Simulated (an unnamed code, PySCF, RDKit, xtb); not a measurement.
# CHS2Se−: a search for the lowest isomer, part 2 of 2

Given the formula CHS2Se− (charge -1) and nothing else, which arrangement of the atoms is the most stable in the gas at 298.15 K, and what are its properties?

xtb, the unnamed code and PySCF; isolated molecules. The steps go on from the part before.

### 12 c673a at CCSD(T)/def2-SVPD

input.yaml reads:

```yaml
crystal:
  periodic: [false, false, false]
  atoms:
    - {symbol: C, position_ang: [-0.786400, 1.347122, 0.646169]}
    - {symbol: S, position_ang: [0.039017, 2.793731, 0.489604]}
    - {symbol: S, position_ang: [-0.628856, 0.410561, 2.158591]}
    - {symbol: Se, position_ang: [-1.897439, 0.516169, -0.562724]}
    - {symbol: H, position_ang: [0.214305, 1.261377, 2.796072]}
basis:
  gaussian:
    orbitals: def2-SVPD
total_charge: -1
correlation:
  method: ccsd_t
  frozen_orbitals: {H: 0, S: 5, C: 1, Se: 9}
```

Launch:

```console
dft run input.yaml --threads 2 --pin off --max-ram 4350MiB --events-out events.jsonl --progress --plain --runs-dir runs
```

Standard output, shortened:

```text
Warning: RAYON_NUM_THREADS=2 ignored (pool sized by the plan → 2); use --threads N
Functional definition: HF
  name "HF"
[...]
1164 factors; integrals over basis functions are off by at most 7.5e-4 eV
[...]
mean field -87969.70257826 eV, -3232.8269417452 hartree, gradient 2.9e-6 eV, S^2 0.000000; 0 other end points of the search recorded, 0 dependent functions left out
20 core orbitals not correlated: weight in the atoms' cores, before any rotation towards them, 1.000 or more for the frozen orbitals, at most 0.000 for the correlated occupied ones
reference -87969.70257826 eV, -3232.8269417452 hartree; 17, 17 occupied and 86, 86 virtual orbitals, 1164 factors
second order -18.24029145 eV of doubles, -0.00000000 eV of singles
cycle   1  -18.07681181 eV  change    1.6e-1 eV  update   1.4e-1
[...]
cycle  11  -18.78320099 eV  change    1.5e-5 eV  update   3.0e-5
perturbative correction -0.87348121 eV, -0.0320998425 hartree
Total energy: -87989.35926047 eV, -3233.5493114924 hartree
```

It took 16 s on 2 threads of Intel Xeon at 2.70GHz, shared host; peak memory 0.63 GiB.

### 13 Putting it together

Energies in kcal/mol from c598a; G adds the thermal terms to the CCSD(T)/def2-SVPD + MP2/def2-TZVPPD - MP2/def2-SVPD energy. The columns left of the relaxed level are at the tight-binding geometries.

```csv
label,SMILES,spin,GFN2-xTB,HF/STO-3G,r2SCAN-D4/def2-SVPD,PBE0-D3(BJ)/def2-SVPD,HF/def2-SVPD,MP2/def2-SVPD,CCSD(T)/def2-SVPD + MP2/def2-TZVPPD - MP2/def2-SVPD,G,share at equilibrium,T1
c598a,S=CS[Se-],singlet,0.0,0.0,0.0,0.0,0.0,0.0,0.0,0.0,96.6 %,0.020
c673a,S=C(S)[Se-],singlet,14.0,-0.7,3.0,2.9,4.4,-2.1,3.3,2.2,2.6 %,0.018
c190a,S=C([S-])[SeH],singlet,19.2,17.5,4.9,3.9,6.7,-1.1,4.6,2.8,0.9 %,0.017
c941a,S=C[Se][S-],singlet,9.3,35.6,6.2,6.3,8.7,6.4,6.6,6.2,< 0.1 %,0.022
```

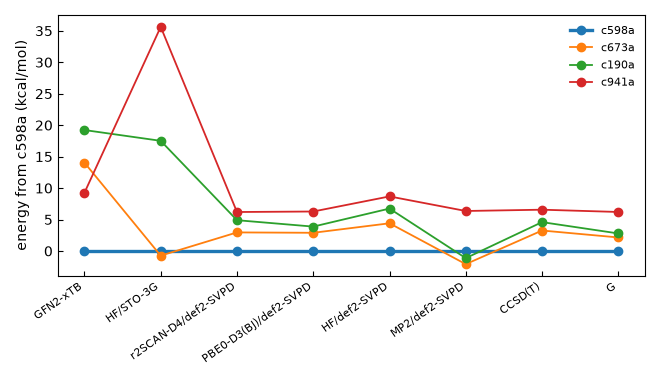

The finalists at each level, measured from c598a.

Lowest found: c598a, `S=CS[Se-]`, a singlet of point group Cs. Bond lengths: C1–S2 1.662 Å, C1–S3 1.695 Å, S3–Se4 2.203 Å, C1–H5 1.101 Å. Angles: S2–C1–S3 125.6°, C1–S3–Se4 108.7°, S2–C1–H5 121.4°, S3–C1–H5 113.1°.

```xyz
5

C    -0.2402    0.7782    1.3236
S     0.4963   -0.2724    2.3796
S    -1.2856    2.0404    1.7570
Se   -1.9386    3.0777   -0.0730
H    -0.0795    0.7051    0.2368
```

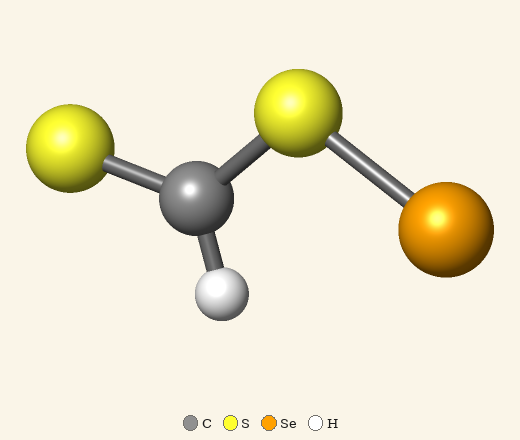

The lowest structure found, seen from a chosen angle (carbon grey, sulfur yellow, selenium orange, hydrogen white).

### 14 Density, orbitals and dipole (PBE0/def2-TZVPD)

input.yaml reads:

```yaml
crystal:
  periodic: [false, false, false]
  atoms:
    - {symbol: C, position_ang: [-0.240186, 0.778185, 1.323560]}
    - {symbol: S, position_ang: [0.496296, -0.272387, 2.379595]}
    - {symbol: S, position_ang: [-1.285633, 2.040399, 1.756982]}
    - {symbol: Se, position_ang: [-1.938560, 3.077748, -0.073044]}
    - {symbol: H, position_ang: [-0.079458, 0.705063, 0.236813]}
basis:
  gaussian:
    orbitals: def2-TZVPD
hamiltonian:
  xc: pbe0
magnetization:
  spin_polarized: false
total_charge: -1
output: {forces: true, orbitals: {seedname: orbitals}}
```

Launch:

```console
dft run input.yaml --threads 2 --pin off --max-ram 4350MiB --events-out events.jsonl --progress --plain --runs-dir runs
```

Standard output, shortened:

```text
Warning: RAYON_NUM_THREADS=2 ignored (pool sized by the plan → 2); use --threads N
Functional definition: PBE0
  name "PBE0"
[...]
1308 factors; their error is unknown
[...]
mean field -88060.34084221 eV, -3236.1578365083 hartree, gradient 2.8e-5 eV, S^2 0.000000; 0 other end points of the search recorded, 0 dependent functions left out
[...]
reference -88060.34088518 eV, -3236.1578380875 hartree; 37, 37 occupied and 158, 158 virtual orbitals, 1308 factors
[...]
Atom 0 at    -0.240186     0.778185     1.323560 Å, force    -0.012050     0.016312    -0.009883 eV/Å
Atom 1 at     0.496296    -0.272387     2.379595 Å, force    -0.132834     0.189118    -0.187370 eV/Å
Atom 2 at    -1.285633     2.040399     1.756982 Å, force     0.086667    -0.059028    -0.420657 eV/Å
Atom 3 at    -1.938560     3.077748    -0.073044 Å, force     0.103820    -0.168661     0.322331 eV/Å
Atom 4 at    -0.079458     0.705063     0.236813 Å, force    -0.045603     0.022260     0.295580 eV/Å
Dipole moment:    -0.097300     0.139584    -0.146160 e Å
```

Run time: 6.6 s. Hardware: 2 threads of Intel Xeon at 2.70GHz, shared host; peak memory 0.61 GiB.

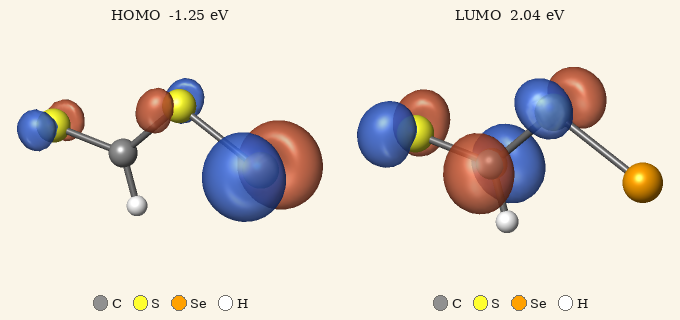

Frontier orbitals of this run, surfaces at ±0.2 Å^-3/2.

### 15 Frequencies after a tight-binding relaxation (GFN2-xTB)

start.xyz reads:

```xyz
5
c598a
C     -0.240186     0.778185     1.323560
S      0.496296    -0.272387     2.379595
S     -1.285633     2.040399     1.756982
Se    -1.938560     3.077748    -0.073044
H     -0.079458     0.705063     0.236813
```

Launch:

```console
xtb start.xyz --gfn 2 --ohess tight --chrg -1
```

Standard output, shortened:

```text
[...]
         ::                     SUMMARY                     ::
         :::::::::::::::::::::::::::::::::::::::::::::::::::::
         :: total energy             -12.591965418918 Eh    ::
         :: gradient norm              0.000310082314 Eh/a0 ::
         :: HOMO-LUMO gap              1.438362377416 eV    ::
         ::.................................................::
         :: SCC energy               -12.654903999869 Eh    ::
         :: -> isotropic ES            0.093206368853 Eh    ::
         :: -> anisotropic ES         -0.004046791910 Eh    ::
         :: -> anisotropic XC          0.005853264691 Eh    ::
         :: -> dispersion             -0.004927346164 Eh    ::
         :: repulsion energy           0.062938580951 Eh    ::
         :: add. restraining           0.000000000000 Eh    ::
         :: total charge              -1.000000000000 e     ::
         :::::::::::::::::::::::::::::::::::::::::::::::::::::
[...]
          | TOTAL ENERGY              -12.591965418920 Eh   |
          | TOTAL ENTHALPY            -12.568390284673 Eh   |
          | TOTAL FREE ENERGY         -12.605265221492 Eh   |
          | GRADIENT NORM               0.000310211760 Eh/α |
[...]
```

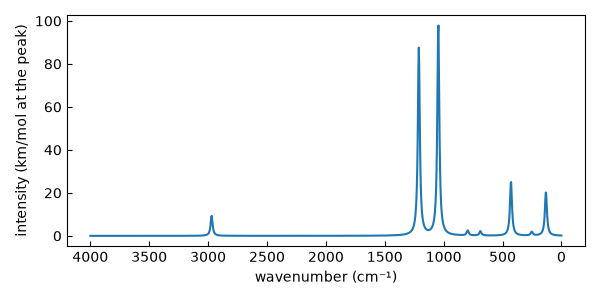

Harmonic infrared spectrum, unscaled, lines broadened by 10 cm⁻¹.

### 16 Electronic excitations (TD-PBE0/def2-SVPD)

An in-house driver calls PySCF's response routines at TD-PBE0/def2-SVPD; it has no typed input.

Standard output:

```text
coarse grid: 27616 points
cycle   1  E = -3235.5115689828  dE = -5.910e-01  |g| = 3.282e-01  |ddm| = 3.199e+00
cycle   2  E = -3235.4491626930  dE =  6.241e-02  |g| = 5.806e-01  |ddm| = 1.543e+00
cycle   3  E = -3235.5525082886  dE = -1.033e-01  |g| = 1.052e-01  |ddm| = 8.471e-01
cycle   4  E = -3235.5555522257  dE = -3.044e-03  |g| = 3.322e-02  |ddm| = 1.808e-01
cycle   5  E = -3235.5557793940  dE = -2.272e-04  |g| = 1.545e-02  |ddm| = 5.787e-02
cycle   6  E = -3235.5558464534  dE = -6.706e-05  |g| = 5.845e-03  |ddm| = 2.926e-02
cycle   7  E = -3235.5558570905  dE = -1.064e-05  |g| = 1.197e-03  |ddm| = 1.039e-02
cycle   8  E = -3235.5558574890  dE = -3.985e-07  |g| = 4.962e-04  |ddm| = 2.670e-03
final grid: 53152 points
cycle   9  E = -3235.5558776014  dE =  1.597e-07  |g| = 8.577e-04  |ddm| = 2.930e-03
cycle  10  E = -3235.5558770632  dE =  5.382e-07  |g| = 1.489e-03  |ddm| = 3.947e-03
cycle  11  E = -3235.5558778771  dE = -8.139e-07  |g| = 1.180e-04  |ddm| = 2.498e-03
cycle  12  E = -3235.5558778812  dE = -4.127e-09  |g| = 1.629e-05  |ddm| = 1.684e-04
cycle  13  E = -3235.5558778813  dE = -1.010e-10  |g| = 5.405e-06  |ddm| = 3.496e-05
converged SCF energy = -3235.5558778813

Static polarisability (au): isotropic 122.063, principal 78.021 89.275 198.893

Singlet excitations
state   eV       nm        f      main configurations
  1   2.6533    467.3   0.14081   H->L 0.97
  2   2.6893    461.0   0.00011   H-1->L 0.91
  3   2.9511    420.1   0.00258   H->L+1 0.89
  4   3.0022    413.0   0.00113   H-2->L 0.86
  5   3.4995    354.3   0.00911   H-1->L+1 0.96
  6   4.3992    281.8   0.04990   H->L+2 0.92
  7   4.5909    270.1   0.00475   H-2->L+1 0.68, H-3->L 0.27
  8   4.7552    260.7   0.01087   H->L+3 0.94

Triplet excitations (Tamm-Dancoff, eV): 1.6845 2.4405 2.5057
```

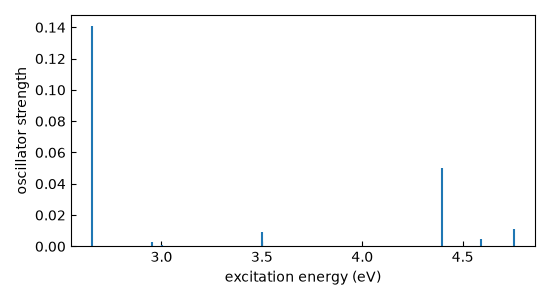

Vertical excitations as sticks.

The roots found:

| excited state | energy (eV) | strength |
| --- | --- | --- |
| 1 | 2.653 | 0.1408 |
| 2 | 2.689 | 0.0001 |
| 3 | 2.951 | 0.0026 |
| 4 | 3.002 | 0.0011 |
| 5 | 3.499 | 0.0091 |
| 6 | 4.399 | 0.0499 |
| 7 | 4.591 | 0.0047 |
| 8 | 4.755 | 0.0109 |

### 17 NMR shieldings (GIAO PBE0/pcSseg-1)

An in-house driver calls PySCF's response routines at GIAO PBE0/pcSseg-1; it has no typed input.

Standard output:

```text
coarse grid: 27616 points
cycle   1  E = -3235.7673252484  dE = -6.853e-01  |g| = 6.730e-01  |ddm| = 2.666e+00
cycle   2  E = -3235.7222498344  dE =  4.508e-02  |g| = 5.724e-01  |ddm| = 1.147e+00
cycle   3  E = -3235.7705398443  dE = -4.829e-02  |g| = 3.736e-01  |ddm| = 1.060e+00
cycle   4  E = -3235.8105118005  dE = -3.997e-02  |g| = 3.498e-02  |ddm| = 4.170e-01
cycle   5  E = -3235.8105854654  dE = -7.366e-05  |g| = 2.060e-02  |ddm| = 5.431e-02
cycle   6  E = -3235.8107177698  dE = -1.323e-04  |g| = 4.329e-03  |ddm| = 3.593e-02
cycle   7  E = -3235.8107245155  dE = -6.746e-06  |g| = 6.813e-04  |ddm| = 8.274e-03
final grid: 53152 points
cycle   8  E = -3235.8107530461  dE =  2.121e-07  |g| = 1.019e-03  |ddm| = 3.038e-03
cycle   9  E = -3235.8107520857  dE =  9.604e-07  |g| = 1.914e-03  |ddm| = 5.177e-03
cycle  10  E = -3235.8107534341  dE = -1.348e-06  |g| = 1.626e-04  |ddm| = 3.353e-03
cycle  11  E = -3235.8107534405  dE = -6.403e-09  |g| = 4.608e-05  |ddm| = 2.360e-04
cycle  12  E = -3235.8107534411  dE = -5.716e-10  |g| = 4.241e-06  |ddm| = 4.991e-05
converged SCF energy = -3235.8107534411

GIAO shielding tensors (ppm)
atom      isotropic    diamagn.    paramagn.     s11        s22        s33       span
  0 C      -78.712     256.713    -335.425   -226.496    -95.430     85.790    312.286
  1 S      -34.170    1056.087   -1090.257   -570.096   -174.422    642.007   1212.104
  2 S      111.849    1053.652    -941.803   -392.372    362.187    365.733    758.104
  3 Se     905.669    3002.520   -2096.851    160.862    302.741   2253.406   2092.544
  4 H       20.343      30.537     -10.194     16.441     18.698     25.890      9.449
```

Isotropic shieldings, averaged over atoms that the bond graph makes equivalent (absolute, not shifts; non-relativistic, which misses 10 ppm and more beside bromine and heavier atoms):

| atoms | shielding (ppm) |
| --- | --- |
| C1 | -78.7 |
| S2 | -34.2 |
| S3 | 111.8 |
| Se4 | 905.7 |
| H5 | 20.34 |

### 18 One electron fewer at the same geometry (PBE0/def2-TZVPD)

input.yaml reads:

```yaml
crystal:
  periodic: [false, false, false]
  atoms:
    - symbol: C
      position_ang: [-0.240186, 0.778185, 1.323560]
    - symbol: S
      position_ang: [0.496296, -0.272387, 2.379595]
    - symbol: S
      position_ang: [-1.285633, 2.040399, 1.756982]
    - symbol: Se
      position_ang: [-1.938560, 3.077748, -0.073044]
    - symbol: H
      position_ang: [-0.079458, 0.705063, 0.236813]
basis:
  gaussian:
    orbitals: def2-TZVPD
magnetization:
  spin_polarized: true
  initial_magnetization: 1
hamiltonian:
  xc: pbe0
```

Launch:

```console
dft run input.yaml --threads 2 --pin off --max-ram 4350MiB --events-out events.jsonl --progress --plain --runs-dir runs
```

Standard output, shortened:

```text
Warning: RAYON_NUM_THREADS=2 ignored (pool sized by the plan → 2); use --threads N
Functional definition: PBE0
  name "PBE0"
[...]
1308 factors; their error is unknown
[...]
mean field -88057.39341318 eV, -3236.0495204893 hartree, gradient 2.4e-5 eV, S^2 0.771000; 4 other end points of the search recorded, 0 dependent functions left out
reference -88057.39346159 eV, -3236.0495222683 hartree; 37, 36 occupied and 158, 159 virtual orbitals, 1308 factors
Total energy: -88057.39346159 eV, -3236.0495222683 hartree
```

It took 16 s on 2 threads of Intel Xeon at 2.70GHz, shared host; peak memory 0.81 GiB.

Difference from the parent: 2.95 eV.

### 19 The triplet at the same geometry (PBE0/def2-TZVPD)

input.yaml: that of step 18 with these lines changed.

```diff
@@ -14,8 +14,5 @@
 basis:
-  gaussian:
-    orbitals: def2-TZVPD
-magnetization:
-  spin_polarized: true
-  initial_magnetization: 1
-hamiltonian:
-  xc: pbe0
+  gaussian: {orbitals: def2-TZVPD}
+total_charge: -1
+magnetization: {spin_polarized: true, initial_magnetization: 2}
+hamiltonian: {xc: pbe0}
```

Launch:

```console
dft run input.yaml --threads 2 --pin off --max-ram 4350MiB --events-out events.jsonl --progress --plain --runs-dir runs
```

Standard output, shortened:

```text
Warning: RAYON_NUM_THREADS=2 ignored (pool sized by the plan → 2); use --threads N
Functional definition: PBE0
  name "PBE0"
[...]
1308 factors; their error is unknown
[...]
mean field -88058.58579343 eV, -3236.0933396553 hartree, gradient 9.7e-6 eV, S^2 2.011264; 3 other end points of the search recorded, 0 dependent functions left out
reference -88058.58583809 eV, -3236.0933412965 hartree; 38, 36 occupied and 157, 159 virtual orbitals, 1308 factors
Total energy: -88058.58583809 eV, -3236.0933412965 hartree
```

Wall time 15 s (2 threads of Intel Xeon at 2.70GHz, shared host); peak memory 0.81 GiB.

It lies 1.76 eV above the singlet.

### 20 Stability of the closed-shell solution (PBE0/def2-SVP)

run.py reads:

```python
# S=CS[Se-]
from pyscf import gto, dft

mol = gto.M(
    atom=[
    ('C', (-0.240186, 0.778185, 1.323560)),
    ('S', (0.496296, -0.272387, 2.379595)),
    ('S', (-1.285633, 2.040399, 1.756982)),
    ('Se', (-1.938560, 3.077748, -0.073044)),
    ('H', (-0.079458, 0.705063, 0.236813)),
],
    max_memory=3100,
    charge=-1,
    basis='def2-svp',
    spin=0,
    verbose=3,
)

ks = dft.RKS(mol, xc='pbe0')
ks = ks.density_fit(auxbasis='def2-universal-jkfit')
ks.grids.level = 3
ks.max_cycle = 100
ks.kernel()
if not ks.converged:
    ks = ks.newton().run(ks.mo_coeff, ks.mo_occ)

etot = ks.e_tot
print('E(%s) = %.9f' % ('PBE0', etot))
mo_i, mo_e, stable_i, stable_e = ks.stability(internal=True, external=True, return_status=True)
print('stable: internal', stable_i, 'external', stable_e)
```

Launch:

```console
OMP_NUM_THREADS=2 python run.py
```

Standard output:

```text
converged SCF energy = -3235.52591965955
E(PBE0) = -3235.525919660
<class 'pyscf.df.df_jk.DFRKS'> wavefunction is stable in the internal stability analysis
<class 'pyscf.df.df_jk.DFRKS'> wavefunction is stable in the real -> complex stability analysis
<class 'pyscf.df.df_jk.DFRKS'> wavefunction is stable in the RHF/RKS -> UHF/UKS stability analysis
stable: internal True external True
```

### 21 Results

This closing draws on all 2 parts.

| quantity | value |
| --- | --- |
| lowest structure found | S=CS[Se-], singlet, Cs |
| next finalist | S=C(S)[Se-], singlet, 2.2 kcal/mol higher in G |
| share at equilibrium, among the finalists | 96.6 % |
| funnel | 75 starts, 52 minima at GFN2-xTB, 14 screening runs, 1 rescued, 6 relaxed, 4 ranked |
| harmonic wavenumbers, lowest and highest (PBE0-D3(BJ)/def2-SVPD) | 142 and 3107 cm⁻¹ |
| rotational constants, same geometry | 0.6195, 0.02966, 0.0283 cm⁻¹ |
| HOMO energy (PBE0/def2-TZVPD) | -1.25 eV |
| LUMO energy (PBE0/def2-TZVPD) | 2.04 eV |
| HOMO–LUMO gap (to an unbound level, set by the basis) (PBE0/def2-TZVPD) | 3.29 eV |
| lowest excitation (TD-PBE0/def2-SVPD) | 2.65 eV (f = 0.141) |
| lowest triplet excitation, same level, Tamm-Dancoff | 1.68 eV |
| vertical detachment energy | 2.95 eV |
| vertical triplet less singlet | +1.76 eV |

`S=CS[Se-]` comes out lowest. The margin, 2.2 kcal/mol, is modest. GFN2-xTB, r2SCAN-D4/def2-SVPD, PBE0-D3(BJ)/def2-SVPD and HF/def2-SVPD already put its bonding pattern lowest among the structures in one piece; HF/STO-3G and MP2/def2-SVPD favour the singlet S=C(S)[Se-]. A large T1 diagnostic among the finalists warns that one reference determinant may not suffice. It concerns: the winner; the finalist S=C[Se][S-] (singlet). In an anion, excitations above the detachment energy lie in the continuum and hang on the basis, so they needn't be bound states. Lowest found is not proven lowest: the search is finite, and each finalist counts with one conformer.
